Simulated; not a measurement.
# Geometry relaxation, with input and output: SiH4OF2 (part 1 of 2)

SiH4OF2, computed with RHF/def2-SVP.

The input holds or restrains some coordinates. It belongs to a series of runs on one base structure; here: pulled along the bonds that form and break, towards end B. Figures and captions count atoms from 1; the log counts them from 0 in places.

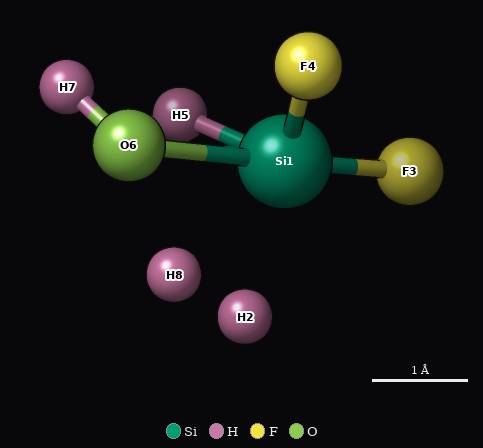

Figure 1. The starting structure (ball-and-stick view, seen at a tilt; atoms are numbered from 1 in the order of the input). Bond lengths as drawn: F–Si 1.59 Å, H–O 1.01 Å, H–Si 1.46 Å and O–Si 1.98 Å.

Summary

```tsv
quantity	value
outcome	converged under the restraints of the input
total energy	−15369.5549 eV
mean-field energy	−15369.5549 eV
largest force (length of the vector) at the end, held atoms and coordinates included	1.558 eV/Å
hardware	1 thread of AMD EPYC (Zen 3), 32 GiB of memory available, shared host
wall time	20 s
peak memory	0.15 GiB
```

Input file
```yaml
crystal:
  periodic: [false, false, false]
  atoms:
    - { symbol: Si, position_ang: [0.0, 0.0, 0.0] }
    - { symbol: H, position_ang: [0.0, 0.0, 1.81] }
    - { symbol: F, position_ang: [1.4994, 0.0, -0.5295] }
    - { symbol: F, position_ang: [-0.7489, 1.2974, -0.5295] }
    - { symbol: H, position_ang: [-0.6877, -1.1914, -0.4862] }
    - { symbol: O, position_ang: [-1.879, 0.006, 0.6243] }
    - { symbol: H, position_ang: [-2.4259, -0.6226, 0.0535] }
    - { symbol: H, position_ang: [-0.9605, 0.0031, 1.7351] }
basis:
  gaussian: { orbitals: def2-SVP }
hamiltonian:
  xc: hf
relax:
  f_tol: 0.15
  max_steps: 25
  restrain:
    - { distance: [0, 5], at: 1.68, k: 30.0 }
    - { distance: [7, 1], at: 0.66, k: 30.0 }
    - { distance: [0, 1], at: 2.66, k: 30.0 }
    - { distance: [7, 5], at: 2.21, k: 30.0 }
output:
  orbitals: {}
```

Command:
```bash
dft run input.yaml --threads 1 --pin off --max-ram 2048MiB --backend cpu --events-out ev --progress --plain --runs-dir out
```

Output
```
The last accepted step is kept in [file] (removed where the run ends without a failure and the disk answers)
Engine: dft, x86_64-unknown-linux-gnu
Functional definition: HF
  exchange = exact_x
  correlation = 0
810 factors; integrals over basis functions are off by at most 3.6e-4 eV
mean field evaluation 1: about -15359.2394 eV, gradient 4.9e1 eV
mean field evaluation 2: about -15359.2741 eV, gradient 4.9e1 eV
mean field evaluation 4: about -15363.8502 eV, gradient 2.9e0 eV
mean field evaluation 8: about -15363.8851 eV, gradient 3.7e-4 eV
mean field -15363.88513757 eV, -564.6123647903 hartree, gradient 1.4e-5 eV, S^2 0.000000; 0 other end points of the search recorded, 0 dependent functions left out
the calculation of the forces begins
reference -15363.88513757 eV, -564.6123647903 hartree; 22, 22 occupied and 58, 58 virtual orbitals, 810 factors
relax step   1: F+E_penalty+E_count = -15363.88513757 eV  Δ(F+E_penalty+E_count) = +0.000e0 eV  max|allowed force component| = 5.309e0 eV/Å  E_restraint = 22.43056885 eV  max|allowed force component, restraints' pulls added| = 2.401e1 eV/Å  Δτ_max = 0.0000 Å  (35 SCF iters, accepted)
  distance Si 0 - O 5 = 1.9800 Å
  distance H 7 - H 1 = 0.9634 Å
  distance Si 0 - H 1 = 1.8100 Å
  distance H 7 - O 5 = 1.4414 Å
these checks for a lower state are left out or cut short: starts, cluster_reference, orbital_swaps, neighbouring_geometries, increment
810 factors; integrals over basis functions are off by at most 4.0e-4 eV
mean field evaluation 16: about -15364.5626 eV, gradient 2.3e-4 eV
mean field -15364.56257565 eV, -564.6372601804 hartree, gradient 2.8e-5 eV, S^2 0.000000; 0 other end points of the search recorded, 0 dependent functions left out
[... from here on the field's lines of each further geometry are left out, up to the last ...]
relax step   2: F+E_penalty+E_count = -15364.56257565 eV  Δ(F+E_penalty+E_count) = -6.774e-1 eV  max|allowed force component| = 5.181e0 eV/Å  E_restraint = 9.04314230 eV  max|allowed force component, restraints' pulls added| = 1.464e1 eV/Å  Δτ_max = 0.1949 Å  (40 SCF iters, accepted)
relax step   3: F+E_penalty+E_count = -15365.49885617 eV  Δ(F+E_penalty+E_count) = -9.363e-1 eV  max|allowed force component| = 3.334e0 eV/Å  E_restraint = 1.91445779 eV  max|allowed force component, restraints' pulls added| = 7.999e0 eV/Å  Δτ_max = 0.1948 Å  (39 SCF iters, accepted)
relax step   4: F+E_penalty+E_count = -15367.31491637 eV  Δ(F+E_penalty+E_count) = -1.816e0 eV  max|allowed force component| = 2.566e0 eV/Å  E_restraint = 0.01744946 eV  max|allowed force component, restraints' pulls added| = 1.634e0 eV/Å  Δτ_max = 0.1945 Å  (39 SCF iters, accepted)
relax step   5: F+E_penalty+E_count = -15368.07793208 eV  Δ(F+E_penalty+E_count) = -7.630e-1 eV  max|allowed force component| = 1.792e0 eV/Å  E_restraint = 0.05320148 eV  max|allowed force component, restraints' pulls added| = 1.273e0 eV/Å  Δτ_max = 0.1950 Å  (30 SCF iters, accepted)
relax step   6: F+E_penalty+E_count = -15368.59639395 eV  Δ(F+E_penalty+E_count) = -5.185e-1 eV  max|allowed force component| = 1.477e0 eV/Å  E_restraint = 0.06771998 eV  max|allowed force component, restraints' pulls added| = 1.347e0 eV/Å  Δτ_max = 0.2000 Å  (28 SCF iters, accepted)
relax step   7: F+E_penalty+E_count = -15369.03551436 eV  Δ(F+E_penalty+E_count) = -4.391e-1 eV  max|allowed force component| = 1.016e0 eV/Å  E_restraint = 0.06976246 eV  max|allowed force component, restraints' pulls added| = 1.046e0 eV/Å  Δτ_max = 0.1948 Å  (31 SCF iters, accepted)
relax step   8: F+E_penalty+E_count = -15369.30110924 eV  Δ(F+E_penalty+E_count) = -2.656e-1 eV  max|allowed force component| = 1.008e0 eV/Å  E_restraint = 0.09223643 eV  max|allowed force component, restraints' pulls added| = 1.576e0 eV/Å  Δτ_max = 0.1948 Å  (30 SCF iters, accepted)
relax step   9: F+E_penalty+E_count = -15369.28227307 eV  Δ(F+E_penalty+E_count) = +1.884e-2 eV  max|allowed force component| = 2.119e0 eV/Å  E_restraint = 0.05501943 eV  max|allowed force component, restraints' pulls added| = 1.313e0 eV/Å  Δτ_max = 0.1529 Å  (30 SCF iters, accepted)
relax step  10: F+E_penalty+E_count = -15369.37394830 eV  Δ(F+E_penalty+E_count) = -9.168e-2 eV  max|allowed force component| = 1.417e0 eV/Å  E_restraint = 0.06895014 eV  max|allowed force component, restraints' pulls added| = 3.869e-1 eV/Å  Δτ_max = 0.1998 Å  (31 SCF iters, accepted)
relax step  11: F+E_penalty+E_count = -15369.43444693 eV  Δ(F+E_penalty+E_count) = -6.050e-2 eV  max|allowed force component| = 1.283e0 eV/Å  E_restraint = 0.10298987 eV  max|allowed force component, restraints' pulls added| = 8.764e-1 eV/Å  Δτ_max = 0.1945 Å  (31 SCF iters, accepted)
relax step  12: F+E_penalty+E_count = -15369.49855205 eV  Δ(F+E_penalty+E_count) = -6.411e-2 eV  max|allowed force component| = 1.348e0 eV/Å  E_restraint = 0.07824939 eV  max|allowed force component, restraints' pulls added| = 5.687e-1 eV/Å  Δτ_max = 0.2000 Å  (31 SCF iters, accepted)
relax step  13: F+E_penalty+E_count = -15369.54406724 eV  Δ(F+E_penalty+E_count) = -4.552e-2 eV  max|allowed force component| = 1.433e0 eV/Å  E_restraint = 0.06004344 eV  max|allowed force component, restraints' pulls added| = 1.852e-1 eV/Å  Δτ_max = 0.2000 Å  (31 SCF iters, accepted)
relax step  14: F+E_penalty+E_count = -15369.54962256 eV  Δ(F+E_penalty+E_count) = -5.555e-3 eV  max|allowed force component| = 1.555e0 eV/Å  E_restraint = 0.05187745 eV  max|allowed force component, restraints' pulls added| = 1.999e-1 eV/Å  Δτ_max = 0.1115 Å  (31 SCF iters, accepted)
the calculation of the forces begins
reference -15369.55490566 eV, -564.8207249246 hartree; 22, 22 occupied and 58, 58 virtual orbitals, 810 factors
relax step  15: F+E_penalty+E_count = -15369.55490566 eV  Δ(F+E_penalty+E_count) = -5.283e-3 eV  max|allowed force component| = 1.402e0 eV/Å  E_restraint = 0.05444527 eV  max|allowed force component, restraints' pulls added| = 1.088e-2 eV/Å  Δτ_max = 0.0539 Å  (32 SCF iters, accepted)
```

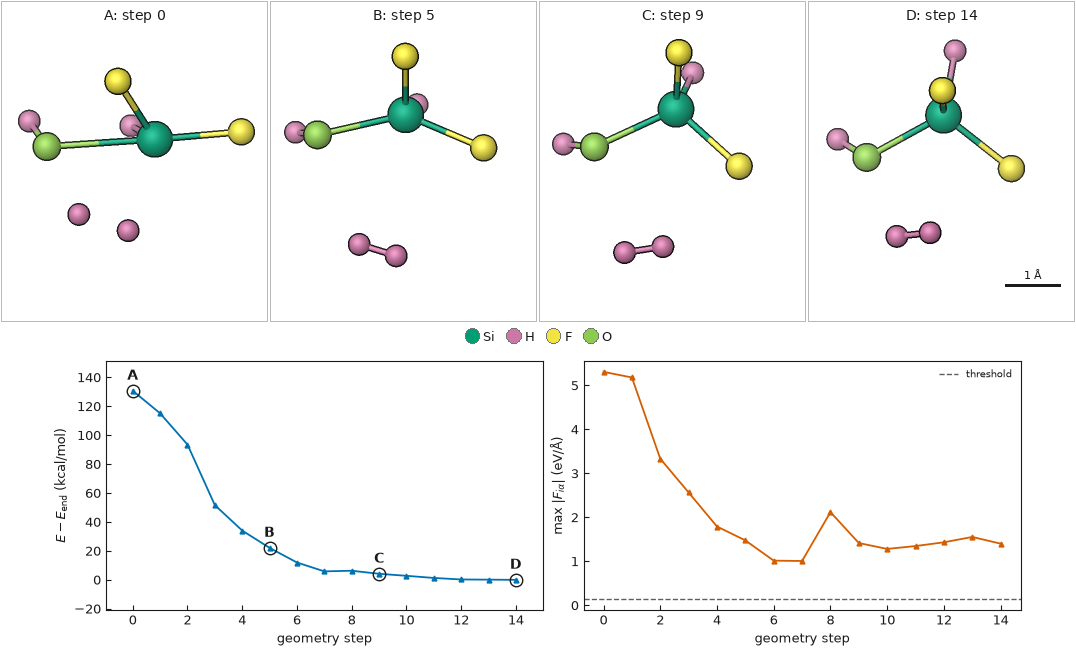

Figure 2. Frames of the restrained relaxation (ball-and-stick view, seen at a tilt) above the curves, on which the letters mark them (the first geometry is step 0 here and step 1 in the log).

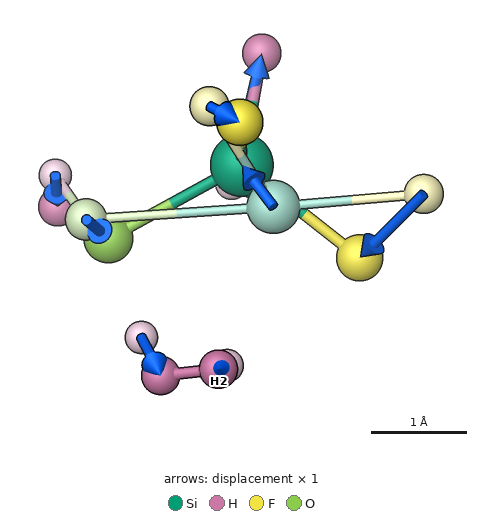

Figure 3. Start (faint) and end (solid) with the displacements as blue arrows, at true length (ball-and-stick view, seen at a tilt). The two geometries are laid on each other by the best rigid fit. Over 14 geometry steps the energy falls by 130.7 kcal/mol. Largest force component: 5.3 eV/Å at the start, 1.4 eV/Å at the end. The atom that moves furthest after the best rigid fit is H5 (1.43 Å). Largest moves by element: H 1.43 Å, F 1.10 Å, O 0.65 Å, Si 0.62 Å. Among the contacts that change: Si1–O6 1.980 → 1.649 Å, H2–H8 0.963 → 0.710 Å, O6–H7 1.010 → 0.945 Å. New bonds form: H2–H8 (0.96 → 0.71 Å). Among the angles that change: F3–Si1–O6 178.9° → 110.6°, H5–Si1–O6 70.1° → 111.5°, F4–Si1–O6 69.8° → 110.2°. (Atoms are counted from 1 in the order of the input.)

```
  distance Si 0 - O 5 = 1.6490 Å
  distance H 7 - H 1 = 0.7095 Å
  distance Si 0 - H 1 = 2.6707 Å
  distance H 7 - O 5 = 2.2201 Å
810 factors; integrals over basis functions are off by at most 4.3e-4 eV
mean field -15369.55490566 eV, -564.8207249246 hartree, gradient 2.5e-5 eV, S^2 0.000000; 1 other end points of the search recorded, 0 dependent functions left out
the calculation of the forces begins
reference -15369.55490566 eV, -564.8207249246 hartree; 22, 22 occupied and 58, 58 virtual orbitals, 810 factors
Total energy: -15369.55490566 eV, -564.8207249246 hartree
Atom 0 at    -0.459766    -0.169518    -0.389238 Å, force    -0.784269    -0.308635     0.273588 eV/Å
Atom 1 at     0.061152     0.780874     2.051659 Å, force     1.402365     0.677921     0.018978 eV/Å
Atom 2 at     0.885457    -0.790178     0.184585 Å, force     0.000884    -0.006557    -0.002454 eV/Å
Atom 3 at    -0.252403     1.403706    -0.462880 Å, force     0.001393    -0.002216     0.001371 eV/Å
Atom 4 at    -0.668685    -0.679655    -1.740036 Å, force    -0.002233    -0.002206    -0.004871 eV/Å
Atom 5 at    -1.731412    -0.531522     0.596190 Å, force     0.570883     0.057399    -0.776400 eV/Å
Atom 6 at    -2.454266    -1.034361     0.254470 Å, force    -0.003779    -0.000330    -0.001560 eV/Å
Atom 7 at    -0.582677     0.513154     2.182949 Å, force    -1.185246    -0.415377     0.491347 eV/Å
Dipole moment:    -0.462362    -0.344397    -0.313974 e Å
```

Trajectory as extended XYZ (Å, eV, eV/Å), 15 frames, from step=1 to step=15
```
8
Properties=species:S:1:pos:R:3:forces:R:3 step=1 energy=-15363.88514
Si    0.0000    0.0000    0.0000   -5.3089  -0.7307  -0.0235
H     0.0000    0.0000    1.8100    0.5331   0.2983  -0.7861
F     1.4994    0.0000   -0.5295    0.0192   0.4782   1.0023
F    -0.7489    1.2974   -0.5295    3.4967   2.6156  -1.9474
H    -0.6877   -1.1914   -0.4862    2.1950  -0.9633  -0.4968
O    -1.8790    0.0060    0.6243   -1.6777  -2.7875   1.8265
H    -2.4259   -0.6226    0.0535    1.4607   1.7826   2.4854
H    -0.9605    0.0031    1.7351   -0.7181  -0.6933  -2.0605
8
Properties=species:S:1:pos:R:3:forces:R:3 step=2 energy=-15364.56258
Si   -0.0926   -0.0137   -0.1384   -5.1809   0.3163   0.2709
H    -0.0321    0.0042    2.0022    0.1093   0.1282  -0.1650
F     1.4772    0.0046   -0.5153   -1.1766   0.3790   1.3535
F    -0.7245    1.3568   -0.5742    3.2673   2.6851  -1.9156
H    -0.6755   -1.2235   -0.5108    1.6306  -2.1815  -1.2736
O    -1.8994    0.0007    0.5187    0.4594  -1.2903   1.5882
H    -2.4348   -0.6302    0.0552    0.0829   0.0549   0.3296
H    -0.8208   -0.0063    1.8404    0.8081  -0.0916  -0.1881
8
Properties=species:S:1:pos:R:3:forces:R:3 step=3 energy=-15365.49886
Si   -0.2130   -0.0171   -0.2609   -3.1645   0.6200   0.9302
H    -0.0263    0.0066    2.1475    3.3339   0.0843   0.8754
F     1.4280    0.0076   -0.4802   -2.4494   0.2216   1.1883
F    -0.6873    1.4195   -0.6131    2.6010   2.8941  -1.8810
H    -0.6609   -1.2728   -0.5447    1.3063  -2.8975  -1.7826
O    -1.9031   -0.0043    0.4074    1.8380   0.4206   1.5610
H    -2.4464   -0.6483    0.0339   -0.7451  -1.3233  -0.3291
H    -0.6937    0.0012    1.9878   -2.7203  -0.0198  -0.5621
```
